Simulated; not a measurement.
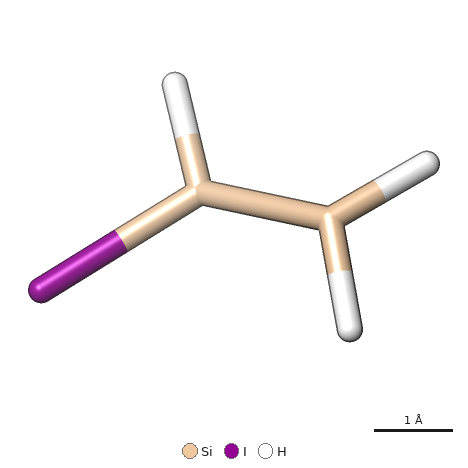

Stick drawing of a structure. Every bond is drawn as one stick, whatever its order.

The computed structure is the end point of a PBE0-D4/def2-TZVP optimisation. No frequency run is at hand to confirm it as a minimum.

> Which formula does it have?

H3ISi2, 6 atoms: 3 hydrogen, 1 iodine and 2 silicon.

> Which point group does it belong to?

C1.

> How many sets of symmetry-equivalent atoms are there?

6: 1 Si, 1 Si, 1 I, 1 H, 1 H, 1 H.

> Count the bonded pairs by element.

3 Si–H, 1 Si–Si, 1 I–Si. Sticks follow a distance rule.

The parts below concern this one geometry. Atoms keep their numbers from picture to picture.

### Charges

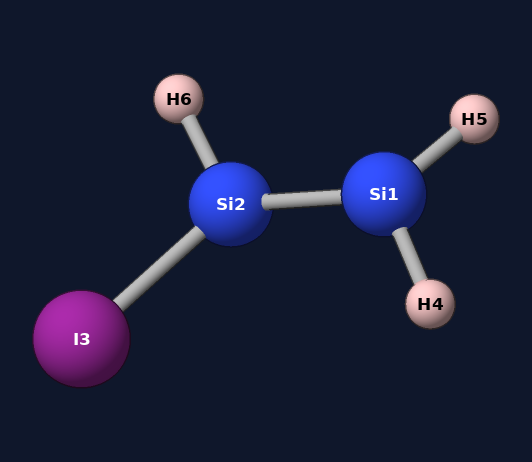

The questions are on Mulliken charges. No frequency run is at hand to confirm it as a minimum. Method: RKS PBE0-D4/def2-TZVP, core potentials on I.

List the Mulliken charges.

| atom | value (e) |
| --- | --- |
| Si1 | −0.05 |
| Si2 | 0.08 |
| I3 | −0.10 |
| H4 | 0.02 |
| H5 | 0.02 |
| H6 | 0.03 |

### Electronic properties

No frequency run is at hand to confirm it as a minimum. Method: RKS PBE0-D4/def2-TZVPP, core potentials on I.

> Give the HOMO–LUMO gap at this level.

3.68 eV.

> Give the HOMO energy (Kohn–Sham orbital) at this level.

−6.20 eV.

### Dipole moment

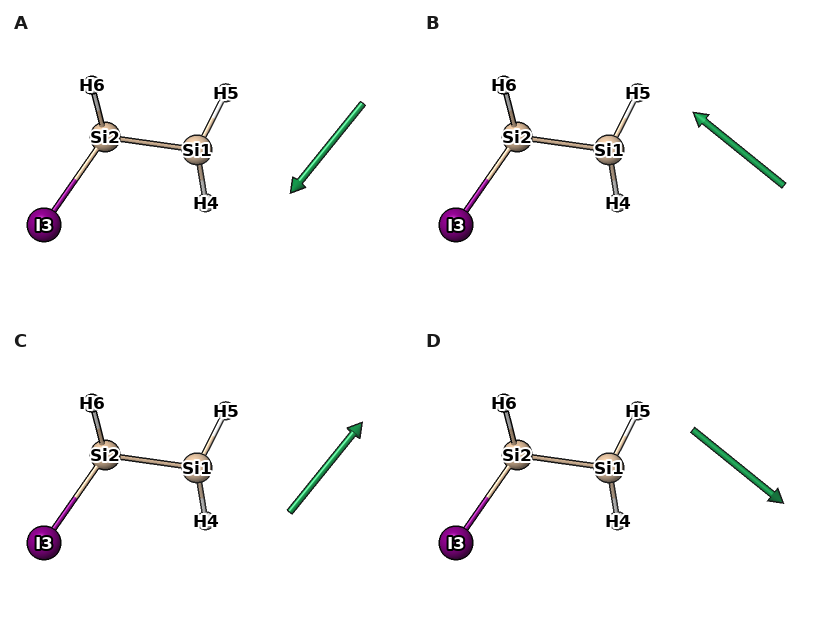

The same molecule four times, each with an arrow. No frequency run is at hand to confirm it as a minimum. Properties computed with RKS PBE0-D4/def2-TZVP, core potentials on I.

> Which arrow points along the dipole moment, from the negative to the positive end?

C. The dipole moment is 0.58 D; it points from the side of I3 to the side of H5 (the outermost atoms at the two ends).

Mulliken values depend strongly on the basis set and can even reverse the polarity of a bond.

Wall-clock times with 6 atoms in the input: PBE0-D4/def2-TZVPP, 3 s; PBE0-D4/def2-TZVP, 25 s. They ran on 2 threads of Arm Neoverse V1. Launch command: `dft run in.yaml --threads 2 --pin off --events-out ev --progress --plain --max-ram 4352MiB`. The times give a sense of scale, and aren't a controlled comparison. The hosts were shared, so the times are rough. The program was a development build.
